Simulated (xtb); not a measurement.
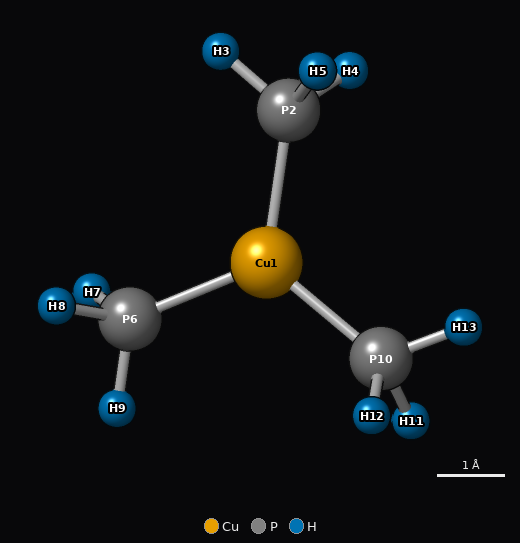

Fig. 1: The input geometry (ball-and-stick view, seen at an oblique angle; atoms are numbered from 1 in the order of the input). Sticks mark near contacts.

**Molecular dynamics of CuP3H9 (charge +1) (part 1 of 2)**

System: CuP3H9, charge +1.
Method: GFN2-xTB (xtb 6.7.1).

The geometry was optimised with GFN2-xTB.

**The input (struc.xyz)**
```
13
CuH9P3
Cu    -0.001633     0.000526    -0.003027
P      2.323987     0.005315    -0.012397
H      3.043564     1.178141     0.066563
H      3.011704    -0.520972    -1.084177
H      3.024371    -0.665417     0.966597
P     -1.167510     2.012503    -0.004936
H     -0.898460     2.973902    -0.954789
H     -1.097768     2.849309     1.087521
H     -2.538774     2.052177    -0.137404
P     -1.157241    -2.017469     0.014135
H     -2.060687    -2.309685    -0.984437
H     -1.984868    -2.331803     1.070006
H     -0.496685    -3.226547    -0.023655
```

**File .CHRG**
```
1
```

**File .UHF**
```
0
```

**File xtb.inp**
```
$md
   temp=300
   time=0.2
   step=0.25
   dump=20
   hmass=1
   shake=0
   nvt=false
$end
```

Run as:
```bash
xtb --md --gfn2 --input xtb.inp -- struc.xyz > out.txt 2> xtb.err
```

**Output**
```
* xtb version 6.7.1
   ID    Z sym.   atoms
    1   29 Cu     1
    2   15 P      2, 6, 10
    3    1 H      3-5, 7-9, 11-13

           -------------------------------------------------
          |                Calculation Setup                |
           -------------------------------------------------

          program call               : xtb --md --gfn2 --input xtb.inp -- struc.xyz
          coordinate file            : struc.xyz
          omp threads                :                     1

           -------------------------------------------------
          |                 G F N 2 - x T B                 |
           -------------------------------------------------

      * Hamiltonian:
        H0-scaling (s, p, d)           1.850000    2.230000    2.230000
        zeta-weighting                 0.500000
      * Dispersion:
        s8                             2.700000
        a1                             0.520000
        a2                             5.000000
        s9                             5.000000
      * Repulsion:
        kExp                           1.500000    1.000000
        rExp                           1.000000
      * Coulomb:
        alpha                          2.000000
        third order                    shell-resolved
        anisotropic                    true
        a3                             3.000000
        a5                             4.000000
        cn-shift                       1.200000
        cn-exp                         4.000000
        max-rad                        5.000000

          ...................................................
          :                      SETUP                      :
          :.................................................:
          :  # basis functions                  49          :
          :  # atomic orbitals                  45          :
          :  # shells                           21          :
          :  # electrons                        34          :
          :  max. iterations                   250          :
          :  Hamiltonian                  GFN2-xTB          :
          :  restarted?                      false          :
          :  GBSA solvation                  false          :
          :  PC potential                    false          :
          :  electronic temp.          300.0000000     K    :
          :  accuracy                    1.0000000          :
          :  -> integral cutoff          0.2500000E+02      :
          :  -> integral neglect         0.1000000E-07      :
          :  -> SCF convergence          0.1000000E-05 Eh   :
          :  -> wf. convergence          0.1000000E-03 e    :
          :  Broyden damping             0.4000000          :
          :  net charge                          1          :
          :  unpaired electrons                  0          :
          ...................................................

 iter      E             dE          RMSdq      gap      omega  full diag
   1    -15.7477234 -0.157477E+02  0.537E+00    5.04       0.0  T
   2    -15.7509425 -0.321912E-02  0.334E+00    4.76       1.0  T
   3    -15.7515052 -0.562627E-03  0.510E-01    4.39       1.0  T
   4    -15.7516165 -0.111346E-03  0.327E-01    4.40       1.0  T
   5    -15.7516400 -0.234465E-04  0.418E-02    4.33       1.0  T
   6    -15.7516407 -0.717089E-06  0.135E-02    4.33       2.1  T
   7    -15.7516407 -0.534446E-07  0.174E-03    4.33      15.9  T
   8    -15.7516407 -0.168234E-08  0.539E-04    4.33      51.5  T
   9    -15.7516407 -0.910187E-10  0.255E-04    4.32     108.7  T

   *** convergence criteria satisfied after 9 iterations ***

         #    Occupation            Energy/Eh            Energy/eV
      -------------------------------------------------------------
         1        2.0000           -0.8358535             -22.7447
       ...           ...                  ...                  ...
        11        2.0000           -0.5795758             -15.7711
        12        2.0000           -0.5795375             -15.7700
        13        2.0000           -0.5276103             -14.3570
        14        2.0000           -0.5275615             -14.3557
        15        2.0000           -0.5234326             -14.2433
        16        2.0000           -0.5233923             -14.2422
        17        2.0000           -0.5146640             -14.0047 (HOMO)
        18                         -0.3557236              -9.6797 (LUMO)
        19                         -0.3461026              -9.4179
        20                         -0.3458986              -9.4124
        21                         -0.3410072              -9.2793
        22                         -0.3409319              -9.2772
       ...                                ...                  ...
        45                          1.0579851              28.7892
      -------------------------------------------------------------
                  HL-Gap            0.1589403 Eh            4.3250 eV
             Fermi-level           -0.4351938 Eh          -11.8422 eV

 SCC (total)                   0 d,  0 h,  0 min,  0.021 sec
 SCC setup                      ...        0 min,  0.000 sec (  0.867%)
 Dispersion                     ...        0 min,  0.000 sec (  0.389%)
 classical contributions        ...        0 min,  0.000 sec (  0.156%)
 integral evaluation            ...        0 min,  0.004 sec ( 18.002%)
 iterations                     ...        0 min,  0.010 sec ( 44.763%)
 molecular gradient             ...        0 min,  0.007 sec ( 34.551%)
 printout                       ...        0 min,  0.000 sec (  1.151%)

         :::::::::::::::::::::::::::::::::::::::::::::::::::::
         ::                     SUMMARY                     ::
         :::::::::::::::::::::::::::::::::::::::::::::::::::::
         :: total energy             -15.650107574691 Eh    ::
         :: gradient norm              0.000028565363 Eh/a0 ::
         :: HOMO-LUMO gap              4.324986675858 eV    ::
         ::.................................................::
         :: SCC energy               -15.751601205531 Eh    ::
         :: -> isotropic ES            0.081773553652 Eh    ::
         :: -> anisotropic ES         -0.008900645899 Eh    ::
         :: -> anisotropic XC         -0.000416195300 Eh    ::
         :: -> dispersion             -0.008433575782 Eh    ::
         :: repulsion energy           0.101493630841 Eh    ::
         :: add. restraining           0.000000000000 Eh    ::
         :: total charge               1.000000000000 e     ::
         :::::::::::::::::::::::::::::::::::::::::::::::::::::

           -------------------------------------------------
          |                Property Printout                |
           -------------------------------------------------

    * Orbital Energies and Occupations

         #    Occupation            Energy/Eh            Energy/eV
      -------------------------------------------------------------
         1        2.0000           -0.8358535             -22.7447
       ...           ...                  ...                  ...
         5        2.0000           -0.6203583             -16.8808
         6        2.0000           -0.6203439             -16.8804
         7        2.0000           -0.6201351             -16.8747
         8        2.0000           -0.6198337             -16.8665
         9        2.0000           -0.6198323             -16.8665
        10        2.0000           -0.6194268             -16.8555
        11        2.0000           -0.5795758             -15.7711
        12        2.0000           -0.5795375             -15.7700
        13        2.0000           -0.5276103             -14.3570
        14        2.0000           -0.5275615             -14.3557
        15        2.0000           -0.5234326             -14.2433
        16        2.0000           -0.5233923             -14.2422
        17        2.0000           -0.5146640             -14.0047 (HOMO)
        18                         -0.3557236              -9.6797 (LUMO)
        19                         -0.3461026              -9.4179
        20                         -0.3458986              -9.4124
        21                         -0.3410072              -9.2793
        22                         -0.3409319              -9.2772
        23                         -0.3379396              -9.1958
        24                         -0.2444008              -6.6505
        25                         -0.2038807              -5.5479
        26                         -0.1952365              -5.3127
        27                         -0.1949541              -5.3050
        28                         -0.1798843              -4.8949
       ...                                ...                  ...
        45                          1.0579851              28.7892
      -------------------------------------------------------------
                  HL-Gap            0.1589403 Eh            4.3250 eV
             Fermi-level           -0.4351938 Eh          -11.8422 eV

     #   Z          covCN         q      C6AA      α(0)
     1  29 Cu       2.724     0.112   147.579    27.662
     2  15 P        3.840     0.052   157.930    22.575
     3   1 H        0.977     0.083     1.944     2.179
     4   1 H        0.977     0.080     1.970     2.193
     5   1 H        0.977     0.081     1.967     2.191
     6  15 P        3.840     0.052   157.914    22.573
     7   1 H        0.977     0.081     1.965     2.190
     8   1 H        0.977     0.080     1.972     2.194
     9   1 H        0.977     0.083     1.944     2.179
    10  15 P        3.840     0.052   157.916    22.574
    11   1 H        0.977     0.081     1.967     2.192
    12   1 H        0.977     0.080     1.969     2.193
    13   1 H        0.977     0.083     1.945     2.179

 Mol. C6AA /au·bohr⁶  :       3860.663042
 Mol. C8AA /au·bohr⁸  :     186847.295021
 Mol. α(0) /au        :        115.074796

Wiberg/Mayer (AO) data.
largest (>0.10) Wiberg bond orders for each atom

 ---------------------------------------------------------------------------
     #   Z sym  total        # sym  WBO       # sym  WBO       # sym  WBO
```

Cost: the xtb run behind this (13 atoms in its input) needed 16 s of wall time on one thread of Intel Xeon at 2.5 GHz (Skylake/Cascade Lake). The host was shared, so the time is rough.
